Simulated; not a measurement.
# What other settings do to the phonons of MgTiS3 (model cell, started as cubic perovskite with Ti in the octahedra)

Aim: a phonon run on MgTiS3 (model cell, started as cubic perovskite with Ti in the octahedra) at the usual settings, then tests of other inputs against it.

Method: DFT PBE, scalar-relativistic, plane waves, PAW; PAW set soft_1.

The structure was built from a prototype and need not be the compound's stable phase.

### Step 1. The structure

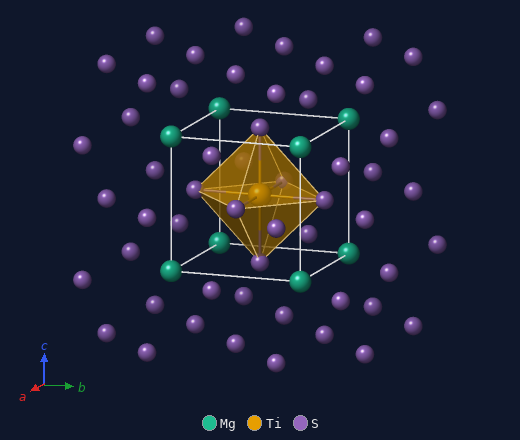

Start, viewed slightly off an axis; magnesium teal, titanium orange, sulfur purple. Some periodic images of atoms are drawn too.

### Step 2. Linear response at the zone centre

The cell comes from relaxations at this level that are not shown. The zone centre comes first: it holds the modes that light can see, as far as symmetry allows. No field response is asked, since the mesh shows no gap.

File input.yaml:

```yaml
crystal:
  lattice:
    - [4.7086208483, 0.0, 0.0]
    - [0.0, 4.7086208483, 0.0]
    - [0.0, 0.0, 4.7086208483]
  atoms:
    - { symbol: Mg, position: [0.0, 0.0, 0.0] }
    - { symbol: Ti, position: [0.5, 0.5, 0.5] }
    - { symbol: S, position: [0.5, 0.5, 0.0] }
    - { symbol: S, position: [0.5, 0.0, 0.5] }
    - { symbol: S, position: [0.0, 0.5, 0.5] }
kpoints:
  mp_grid: { grid: [8, 8, 8] }
hamiltonian:
  xc: pbe
  pseudopotentials: { kind: paw, paw: { folder: soft_1 } }
scf:
  occupations: { method: methfessel_paxton, width: 0.2 }
output:
  eigenvalues: true
phonons:
  method: dfpt
```

On the command line:

```console
$ dft run input.yaml --threads 4 --pin off --max-ram 16384MiB --backend cpu --events-out ev --progress --plain --runs-dir out
```

Numbers of over 12 decimals in the logs are rounded to 6 here.

The program printed:

```text
zone centre: on kpoints.mp_grid the ground state, and the responses unless they are solved on pairs of k-points, stand on 125 of the mesh's 512 k-points, reduced under 8 symmetry operations, with k and −k counted as one. Each operation leaves every solved displacement unchanged or reverses it
Engine: dft, aarch64-unknown-linux-gnu
Pseudopotentials: kind: paw
Pseudopotential: Mg, paw, valence charge 10, recommended cutoff 420 eV (normal), soft_1/Mg.paw
Pseudopotential: Ti, paw, valence charge 12, recommended cutoff 420 eV (normal), soft_1/Ti.paw
Pseudopotential: S, paw, valence charge 6, recommended cutoff 420 eV (normal), soft_1/S.paw
Functional definition: PBE
  parameter kappa = 0.804
  parameter beta = 0.066725
  exchange = pbe_x(kappa = kappa, mu = beta*pi^2/3)
  correlation = pbe_c(beta = beta)
Crystal: 5 atoms, lattice volume = 104.395 Å³
Basis set: ecut = 420 eV, 2007 PW (Γ), exchange–correlation on 64×64×64 points (8 copies of the dense FFT grid, shifted against one another)
Bands: 25, of which v1, the nominal top of the filled ones, is band 20 counted from 1 (19 counted from 0)
Symmetry: 48 space group operations
k-points: 125 of 512 (irreducible under 8 space group operations)
Non-local potential: Mg, projectors of the file, l = 0: 3, l = 1: 2, l = 2: 1
Non-local potential: Ti, projectors of the file, l = 0: 3, l = 1: 2, l = 2: 3, l = 3: 1
Non-local potential: S, projectors of the file, l = 0: 2, l = 1: 2, l = 2: 1
PAW form: soft (Blöchl's): semilocal exchange-correlation on the pseudo side does not see the compensation charge
PAW one-centre angular grid: Mg, 110 points (default); XC on 64 Gauss nodes
PAW one-centre angular grid: Ti, 590 points (default); XC on 64 Gauss nodes
PAW one-centre angular grid: S, 110 points (default); XC on 64 Gauss nodes
Initial density: superposition of atomic densities (chi_scale 0.1, normalization cell, long waves kept (reshape's long-wave potential 0.00 eV rms))
Initial wavefunctions: pseudopotential atomic-orbital guess
Functional: x = pbe(κ = 0.804, μ = 0.219515), c = pbe(β = 0.066725)
SCF iter   1: F=—  HF=-7134.452427 eV  |F-HF|=—  |Δ(HF+E_count)|=         —  Δρ=5.89e-2  dr2=8.64e0  ethr=3.10e-3  ⟨swp⟩=6.9  Hψ=35290  notcnv=0
automatic band count: the SCF goes on with 30 bands, as 25 were too few: they end inside the smearing window of the response
preconditioner: auto → Kerker (q_TF=auto, 2.325 Å⁻¹)  [metal: Δε(μ)=0.008 eV  Ē_g=8.775 eV  σ=0.200 eV  W_gap=0.03  n_scr=26 (ndim 8)  ℏωp=17.8 eV  f_vac=0.000  D(μ)=4.68/eV (n_scr^D=32)]
SCF iter   2: F=—  HF=-7133.699533 eV  |F-HF|=—  |Δ(HF+E_count)|=   7.53e-1  S|Δr|=    0.00e0  Δρ=2.91e-2  dr2=2.63e0  ethr=3.10e-3  ⟨swp⟩=2.0  Hψ=5642  notcnv=0  defer=165
SCF iter   3: F=—  HF=-7133.302937 eV  |F-HF|=—  |Δ(HF+E_count)|=   3.97e-1  S|Δr|=    0.00e0  Δρ=6.57e-3  dr2=1.85e-1  ethr=3.10e-3  ⟨swp⟩=3.5  Hψ=6113  notcnv=0  defer=165
SCF iter   4: F=—  HF=-7133.263240 eV  |F-HF|=—  |Δ(HF+E_count)|=   3.97e-2  S|Δr|=    0.00e0  Δρ=2.03e-3  dr2=1.22e-2  ethr=4.61e-4  ⟨swp⟩=1.6  Hψ=4736  notcnv=0  defer=180
SCF iter   5: F=—  HF=-7133.260244 eV  |F-HF|=—  |Δ(HF+E_count)|=   3.00e-3  S|Δr|=    0.00e0  Δρ=7.39e-4  dr2=5.50e-4  ethr=3.04e-5  ⟨swp⟩=2.1  Hψ=5891  notcnv=0  defer=180
SCF iter   6: F=—  HF=-7133.260014 eV  |F-HF|=—  |Δ(HF+E_count)|=   2.30e-4  S|Δr|=    0.00e0  Δρ=2.50e-4  dr2=8.49e-5  ethr=1.37e-6  ⟨swp⟩=2.5  Hψ=5738  notcnv=0  defer=180
SCF iter   7: F=—  HF=-7133.260028 eV  |F-HF|=—  |Δ(HF+E_count)|=   1.39e-5  S|Δr|=    0.00e0  Δρ=7.19e-5  dr2=4.52e-6  ethr=2.12e-7  ⟨swp⟩=2.2  Hψ=5821  notcnv=0  defer=180
SCF iter   8: F=—  HF=-7133.260034 eV  |F-HF|=—  |Δ(HF+E_count)|=   5.45e-6  S|Δr|=    0.00e0  Δρ=1.29e-5  dr2=2.21e-7  ethr=1.13e-8  ⟨swp⟩=2.0  Hψ=5029  notcnv=0  defer=180
SCF iter   9: F=—  HF=-7133.260035 eV  |F-HF|=—  |Δ(HF+E_count)|=   1.04e-6  S|Δr|=    0.00e0  Δρ=4.05e-6  dr2=2.33e-8  ethr=5.53e-10  ⟨swp⟩=2.0  Hψ=4562  notcnv=0  defer=188
SCF iter  10: F=—  HF=-7133.260035 eV  |F-HF|=—  |Δ(HF+E_count)|=   1.86e-8  S|Δr|=    0.00e0  Δρ=8.51e-7  dr2=8.59e-10  ethr=5.83e-11  ⟨swp⟩=2.2  Hψ=4968  notcnv=0  defer=188
SCF iter  11: F=—  HF=-7133.260035 eV  |F-HF|=—  |Δ(HF+E_count)|=  7.99e-10  S|Δr|=    0.00e0  Δρ=1.95e-7  dr2=4.19e-11  ethr=2.15e-12  ⟨swp⟩=2.2  Hψ=5424  notcnv=0  defer=188
SCF iter  12: F=-7133.260035 eV  HF=-7133.260035 eV  |F-HF|=1.82e-12  |Δ(HF+E_count)|=  3.82e-11  S|Δr|=    0.00e0  Δρ=5.17e-8  dr2=3.39e-12  ethr=1.00e-12  ⟨swp⟩=13.8  Hψ=20963  notcnv=0
SCF 1 converged in 12 iterations: F = -7133.260035 eV  dr2 = 3.39e-12
  greatest PAW one-centre occupation: 1.000 electrons in one spin orbital (limit 2), on the Mg atom at site 0 (counted from 0), in its partial waves of l = 0
DFPT response loops at Γ: preconditioner auto → Kerker (q_TF=auto, 2.325 Å⁻¹) (partly filled bands, converged f_vac=0.000); β = 1.00, the filter's whole step (`scf.mixing.beta` (0.50) is not read by the response loops under this deck's `scf.mixing.preconditioner`; to damp them name `kerker` or `kerker_dos`, under which they read `scf.mixing.beta`, and type it under 1.00, their step now; both keys bind the ground state too); Broyden in place of MSR1
SCF converged after 12 iterations
Stability not checked: this state was not tested for a lower state beside it, because cold or Methfessel-Paxton smearing, or corrected tetrahedra, fill the levels in a way that the test cannot read (fill_not_monotonic; see scf.lower_state_search)
Free energy (F): -7133.260035 eV
Harris-Foulkes:  -7133.260035 eV  (|F-HF|=1.82e-12)
Internal energy: -7133.255499 eV  (E = F + TS)
E sigma→0 (E₀):  -7133.258901 eV
Entropy (-TS):   -0.004536 eV (-0.907 meV/atom)
Fermi energy:    6.744362 eV
Step filling:    the computed levels leave a gap of 0.0025 eV = 0.0 smearing widths at the electron count; against every level under it full and every level over it empty, smearing changes F+E_penalty+E_count by -4.165 meV and its σ→0 estimate by -3.031 meV
--- Per-component energies (eV) ---
  E_band       = -598.243119
  E_kinetic    = 666.377019
  E_local      = -3415.665772  (includes V_loc(G=0)·N_el)
  E_nonlocal   = 358.029041
  E_hartree    = 1234.655170
  E_xc         = -408.952745
  E_vxc        = -427.190564  (∫ρ·V_xc dr)
  E_paw        = -3169.854617  (= ΣΔE_a)
  E_vpaw       = -249.102894  (= ΣTr[D̂ρ^β])
  E_aug_tail   = -0.000231  (compensation charges beyond the density's cutoff)
  E_ewald      = -2397.843363
  E_smearing   = -0.004536  (= −TS)
  E_closure    = -0.000000  (closes the sum)
  Σ components = -7133.260035   (vs F -7133.260035, Δ=0.00e0)
--- Band table (eV; the first three rows and the last of 125) ---
  k-point 0: bands = [... 16 lower, 5.4811, 6.2034, 6.2034, 6.2034, 6.2369, 6.6086, 6.6086, 6.6086, ... 6 higher]
  k-point 1: bands = [... 16 lower, 5.3711, 5.4446, 6.0339, 6.0339, 6.6173, 6.7226, 7.1285, 7.1285, ... 6 higher]
  k-point 2: bands = [... 16 lower, 4.5700, 5.1297, 6.0066, 6.0066, 6.6385, 7.4671, 7.8170, 7.8170, ... 6 higher]
  k-point 124: bands = [... 16 lower, 2.9053, 6.0356, 6.9574, 6.9574, 6.9574, 8.5181, 8.5181, 8.5181, ... 6 higher]
--- Phonons (Γ-DFPT): 4 representative perturbations + reference, on 125 of 512 k-points (Σ response iterations 12) ---
  k mesh reduced under 8 symmetry operations, with k and −k counted as one. Each operation leaves every solved displacement unchanged or reverses it
  ASR residual: 4.276e-5 → 0.000e0 eV/Å²; symmetrization residual: 5.118e-6 eV/Å²
  ASR residual per site (eV/Å²): 1.32e-5 1.85e-5 4.28e-5 4.28e-5 4.28e-5
  Γ frequencies (cm⁻¹): -195.77 -195.77 -195.77 -183.46 -183.46 -183.46 -91.80 -91.80 -91.80 0.00 0.00 0.00 361.20 361.20 361.20
  non-analytic LO–TO correction: not included (Born effective charges unavailable; polar crystals: no LO–TO splitting at Γ)
```

Elapsed: 46 s, on 4 threads of Arm Neoverse V1, shared host; peak memory 1.3 GiB.

Reading the cycles: dr2 is the Hartree energy of the density residual (eV), the measure of convergence; HF is the Harris–Foulkes estimate of the energy, which meets the free energy F at convergence.

This step gave:

| Quantity | Value |
| --- | --- |
| volume per atom | 20.88 Å³ |
| gap on the k-mesh | 0 eV |
| sum-rule residual before enforcement | 4.28e-5 eV/Å² |
| point group | m-3m |
| highest optical mode at the zone centre (no LO-TO term) | 361.2 cm⁻¹ |
| lowest optical zone-centre mode | -195.8 cm⁻¹ |

Patterns of degenerate modes are one choice out of their space. Modes at Γ, with each element's share of the kinetic energy (negative means imaginary):

| mode | frequency (cm⁻¹) | symmetry | Mg % | Ti % | S % |
| --- | --- | --- | --- | --- | --- |
| 1 | -195.8 | T2u | 0 | 0 | 100 |
| 2 | -195.8 | T2u | 0 | 0 | 100 |
| 3 | -195.8 | T2u | 0 | 0 | 100 |
| 4 | -183.5 | T1u | 68 | 2 | 30 |
| 5 | -183.5 | T1u | 68 | 2 | 30 |
| 6 | -183.5 | T1u | 68 | 2 | 30 |
| 7 | -91.8 | T1u | 17 | 59 | 24 |
| 8 | -91.8 | T1u | 17 | 59 | 24 |
| 9 | -91.8 | T1u | 17 | 59 | 24 |
| 10 | 0.0 | acoustic | 14 | 28 | 57 |
| 11 | 0.0 | acoustic | 14 | 28 | 57 |
| 12 | 0.0 | acoustic | 14 | 28 | 57 |
| 13 | 361.2 | T1u | 0 | 11 | 89 |
| 14 | 361.2 | T1u | 0 | 11 | 89 |
| 15 | 361.2 | T1u | 0 | 11 | 89 |

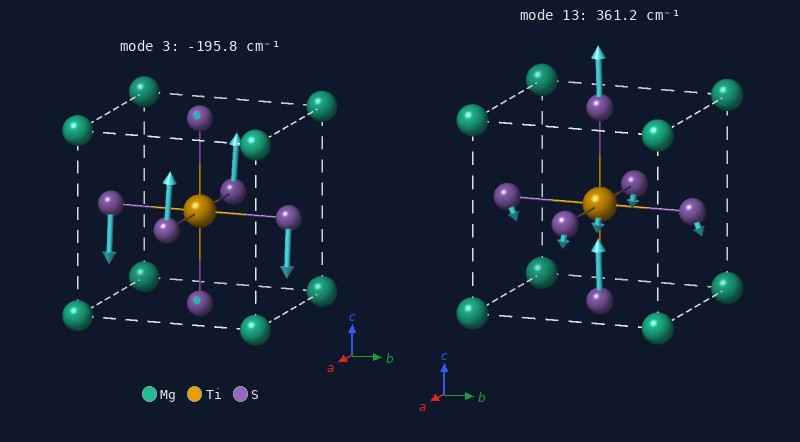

Displacement patterns of modes 3 and 13 at Γ; arrows are exaggerated. Some periodic images of atoms are drawn too.

Before it was imposed, the acoustic sum rule was missed by 4.3e-5 eV/Å². Small misses are needed for a sound result but don't prove that mesh and cutoff are converged. The lowest optical mode is imaginary, 195.8i cm⁻¹, so the energy falls along it.

### Step 3. Phonons on a q mesh

Stability and thermal properties need the whole zone. Linear response on a 4×4×4 q mesh gives force constants as far as a supercell of that size would.

Edit input.yaml of step 2 so:

```diff
@@ -22 +22,8 @@
   method: dfpt
+  qmesh: [4, 4, 4]
+  temperatures: { t_max: 1000, t_step: 50 }
+  qpath:
+    path:
+      - [[0.0, 0.0, 0.0], [0.0, 0.5, 0.0], [0.5, 0.5, 0.0], [0.0, 0.0, 0.0], [0.5, 0.5, 0.5], [0.0, 0.5, 0.0]]
+      - [[0.5, 0.5, 0.5], [0.5, 0.5, 0.0]]
+    npoints: 10
```

The program printed:

```text
[...]
Crystal: 5 atoms, lattice volume = 104.395 Å³
Basis set: ecut = 420 eV, 2007 PW (Γ), exchange–correlation on 64×64×64 points (8 copies of the dense FFT grid, shifted against one another)
Bands: 25, of which v1, the nominal top of the filled ones, is band 20 counted from 1 (19 counted from 0)
Symmetry: 48 space group operations
k-points: 35 of 512
[...]
SCF iter   1: F=—  HF=-7134.452456 eV  |F-HF|=—  |Δ(HF+E_count)|=         —  Δρ=5.89e-2  dr2=8.64e0  ethr=3.10e-3  ⟨swp⟩=7.0  Hψ=9901  notcnv=0
[...]
SCF iter  12: F=-7133.260035 eV  HF=-7133.260035 eV  |F-HF|=0.00e0  |Δ(HF+E_count)|=  3.91e-11  S|Δr|=    0.00e0  Δρ=5.34e-8  dr2=3.73e-12  ethr=1.00e-12  ⟨swp⟩=13.7  Hψ=6077  notcnv=0
SCF 1 converged in 12 iterations: F = -7133.260035 eV  dr2 = 3.73e-12
[...]
iter 1 solved again at ethr=9.35e-7 eV; its pass at ethr=3.10e-3 eV (dr2=3.74e-4 eV) is discarded
SCF iter   1: F=—  HF=-7133.260034 eV  |F-HF|=—  |Δ(HF+E_count)|=         —  Δρ=2.59e-6  dr2=1.14e-8  ethr=9.35e-7  ⟨swp⟩=3.2  Hψ=6645  notcnv=0
eigensolver tolerance schedule: the retry pair's looser diagonalisation over-reported the residual by 32868.76 of it (diagonalisation noise at an unbounded share of the residual, at the tolerance the schedule requests for it); recorded, not acted on — ethr = c·dr2/N_el stays at c = 1.0e-1
[...]
SCF iter   2: F=—  HF=-7133.260035 eV  |F-HF|=—  |Δ(HF+E_count)|=   1.67e-7  S|Δr|=    0.00e0  Δρ=1.17e-6  dr2=2.16e-9  ethr=2.84e-11  ⟨swp⟩=4.0  Hψ=2410  notcnv=0
[...]
SCF iter   7: F=-7133.260035 eV  HF=-7133.260035 eV  |F-HF|=0.00e0  |Δ(HF+E_count)|=  9.09e-12  S|Δr|=    0.00e0  Δρ=1.72e-8  dr2=6.32e-13  ethr=1.00e-12  ⟨swp⟩=2.0  Hψ=2236  notcnv=0
SCF 2 converged in 7 iterations: F = -7133.260035 eV  dr2 = 6.32e-13
phonons: the bands overlap, so this run is a metal and interpolates without the dipole-dipole term. If the crystal is really an insulator or semiconductor, its LO-TO splitting is missing
NSCF: frozen V_eff on 35 k-points
WARN: eigensolver did not converge (k=23): 1 band(s) unlocked after 2 eigensolves, warm-restarted (20 sweeps on the last) at ethr=1.33e-12 eV (storage-precision floor; scheduled 1.00e-12 eV) (lowest unlocked band 29, counted from 0; max residual 3.15e-4 eV among the unlocked bands, 3.15e-4 eV over every band; other slots of this pass that fall short are told together in one closing line; warning suppressed until the next SCF loop or pass starts)
WARN: eigensolver did not converge in 2 slots of this pass, the one above among them; of largest residual over every band (k=23): 1 band(s) unlocked (lowest unlocked band 29, counted from 0; max residual 3.15e-4 eV among the unlocked bands, 3.15e-4 eV over every band); of lowest unlocked band (k=23): band 29
[...]
DFPT response loops at q = (0, 0, 0) (fractional): preconditioner auto → Kerker (q_TF=auto, 2.325 Å⁻¹) (partly filled bands, converged f_vac=0.000); β = 1.00, the filter's whole step (`scf.mixing.beta` (0.50) is not read by the response loops under this deck's `scf.mixing.preconditioner`; to damp them name `kerker` or `kerker_dos`, under which they read `scf.mixing.beta`, and type it under 1.00, their step now; both keys bind the ground state too); Broyden in place of MSR1
[...]
SCF converged after 12 iterations
[...]
Free energy (F): -7133.260035 eV
[...]
Internal energy: -7133.255499 eV  (E = F + TS)
E sigma→0 (E₀):  -7133.258901 eV
Entropy (-TS):   -0.004536 eV (-0.907 meV/atom)
Fermi energy:    6.744362 eV
[...]
--- Band table (eV; the first three rows and the last of 35) ---
  k-point 0: bands = [... 16 lower, 5.4811, 6.2034, 6.2034, 6.2034, 6.2369, 6.6086, 6.6086, 6.6086, ... 6 higher]
  k-point 1: bands = [... 16 lower, 5.3711, 5.4446, 6.0339, 6.0339, 6.6173, 6.7226, 7.1285, 7.1285, ... 6 higher]
  k-point 2: bands = [... 16 lower, 4.5700, 5.1297, 6.0066, 6.0066, 6.6385, 7.4671, 7.8170, 7.8170, ... 6 higher]
  k-point 34: bands = [... 16 lower, 2.9053, 6.0356, 6.9574, 6.9574, 6.9574, 8.5181, 8.5181, 8.5181, ... 6 higher]
--- Phonons (Γ-DFPT): 4 representative perturbations + reference (Σ response iterations 12) ---
  ASR residual: 4.590e-5 → 0.000e0 eV/Å²; symmetrization residual: 4.708e-6 eV/Å²
  ASR residual per site (eV/Å²): 9.90e-6 1.44e-5 4.59e-5 4.59e-5 4.59e-5
[...]
--- Phonons (arbitrary-q DFPT): 10 irreducible q on the 4×4×4 mesh ---
  q = [0.0000, 0.0000, 0.0000] (star 1, of the zone-centre solve; hermiticity 7.89e-7, symmetrization 1.23e-13): -195.77 -195.77 -195.77 -183.46 -183.46 -183.46 -91.80 -91.80 -91.80 0.00 0.00 0.00 361.20 361.20 361.20
  q = [0.0000, 0.0000, 0.2500] (star 6, 9 solved perturbations in 1560 linear systems a pass and spin channel, the states on 200 of 512 k-point pairs; hermiticity 1.29e-6, symmetrization 4.69e-13): -184.36 -173.82 -173.82 -150.99 -148.32 -148.32 -85.25 -85.25 45.95 45.95 59.05 171.44 359.97 359.97 392.25
[...]
q = [0.0000, 0.2500, -0.5000] (star 12, 15 solved perturbations on 200 of 512 k-point pairs; hermiticity 1.24e-6, symmetrization 8.14e-8): -191.69 -165.13 -157.32 -150.22 -98.14 -60.07 -56.05 44.28 82.50 159.87 167.62 258.72 325.82 357.61 428.64
[...]
sum rule: each row above includes the acoustic sum rule's correction from the zone centre's row sums; it moved no ω² by more than (0.62 cm⁻¹)²
  mesh force constants: q→R imaginary residual 5.04e-19; ASR residual 4.590e-5 → 0.000e0 eV/Å²; symmetrization residual 1.599e-14 eV/Å²
  interpolated dispersion: 62 rows × 15 modes
  density of states and harmonic sums: on the 16×16×16 q-mesh, interpolated from the force constants of a 4×4×4 supercell (no non-analytic term)
  largest difference from the sums on the solved wave vectors: F 7.85e-2 eV, S 9.59e-5 and C_V 2.27e-5 eV/K
  zero-point energy: 0.114099 eV/cell   skipped modes (ω ≤ 0): 1121, of them read as no rigid motion or as one in doubt: 1118 (6.688e0 modes/cell left out, lowest -235.00 cm⁻¹)   left out of the sums: 4.46e-1 of the cell's modes: C_V's classical limit lies that fraction below 3 k_B per atom; for a crystal, a wire or a layer, F and S can be off by more, and a phonons.interpolated_qmesh denser along its periods is the remedy for the sampling
```

The job ended after 16 min (4 threads; peak memory 3.3 GiB).

Numbers from this step:

```
sum-rule residual before enforcement                    : 4.59e-5 eV/Å²
lowest frequency on the path                            : -235.0 cm⁻¹
highest frequency on the path or at a solved wavevector : 461.6 cm⁻¹
lowest mode on the q mesh (acoustic modes at Γ apart)   : -235 cm⁻¹
```

Frequencies (cm⁻¹) solved at each irreducible wavevector; negative means imaginary. Frequencies by wavevector, by row:

| q in reciprocal lattice units | star | mode 1 | mode 2 | mode 3 | mode 4 | mode 13 | mode 14 | mode 15 |
| --- | --- | --- | --- | --- | --- | --- | --- | --- |
| 0 0 0 | 1 | -195.8 | -195.8 | -195.8 | -183.5 | 361.2 | 361.2 | 361.2 |
| 0 0 0.25 | 6 | -184.4 | -173.8 | -173.8 | -151 | 360 | 360 | 392.2 |
| 0 0 -0.5 | 3 | -164.7 | -162.9 | -162.9 | -130.3 | 358 | 358 | 406.3 |
| 0 0.25 0.25 | 12 | -191.8 | -174.2 | -164.2 | -151.9 | 346.5 | 359.1 | 420.1 |
| 0 0.25 -0.5 | 12 | -191.7 | -165.1 | -157.3 | -150.2 | 325.8 | 357.6 | 428.6 |
| 0 -0.5 -0.5 | 3 | -235 | -168.1 | -168.1 | -137.1 | 257.7 | 356.7 | 437.1 |
| 0.25 0.25 0.25 | 8 | -185.6 | -181.8 | -181.8 | -144.9 | 338.3 | 338.3 | 444.5 |
| 0.25 0.25 -0.5 | 12 | -194.3 | -177.6 | -171.1 | -162 | 309.8 | 324.1 | 449.7 |
| 0.25 -0.5 -0.5 | 6 | -233.2 | -184.7 | -184.7 | -154.3 | 250.9 | 304 | 455.4 |
| -0.5 -0.5 -0.5 | 1 | -233 | -233 | -233 | -160.8 | 241.2 | 241.2 | 461.3 |

Symmetry leaves 10 wavevectors to solve. The lowest mode among them, the acoustic zeros apart, lies at q = (0, -0.5, -0.5) and is imaginary, 235.0i cm⁻¹, so the energy falls along it.

### Step 4. Test: Raman on, field off

The change under test: Raman on, field off. Against the base run the input also has no q mesh and a cap on SCF iterations.

This step: DFT PBE, scalar-relativistic, plane waves, PAW.

input.yaml, the sections that differ from step 3:

```yaml
scf:
  occupations: { method: methfessel_paxton, width: 0.2 }
  max_iter: 90
phonons:
  method: dfpt
  raman: true
  dielectric: false
# crystal, kpoints, hamiltonian, output: as in step 3
```

The program printed:

```text
Error: invalid value for `phonons.raman`: set without dielectric: true under method: dfpt — Raman tensors are formed of the response to a field; remove raman, or set dielectric: true
```

Wall time 0.03 s (4 threads); peak memory 0.031 GiB.

The input was rejected at the start.

The program's message: “Error: invalid value for `phonons.raman`: set without dielectric: true under method: dfpt — Raman tensors are formed of the response to a field; remove raman, or set dielectric: true”

The fault put into the input: Raman tensors without the field response.

(Part 1 of 2 ends here.)

[Logs are printed without paths, hosts, clocks, repeated set-up lines and the standing remarks that a program may print on its own settings, such as how far it seeks lower states.]

[Hosts, paths, dates, database ids (printed as entryN), source tags and the programs' standing remarks are cut or masked in the printed files.]
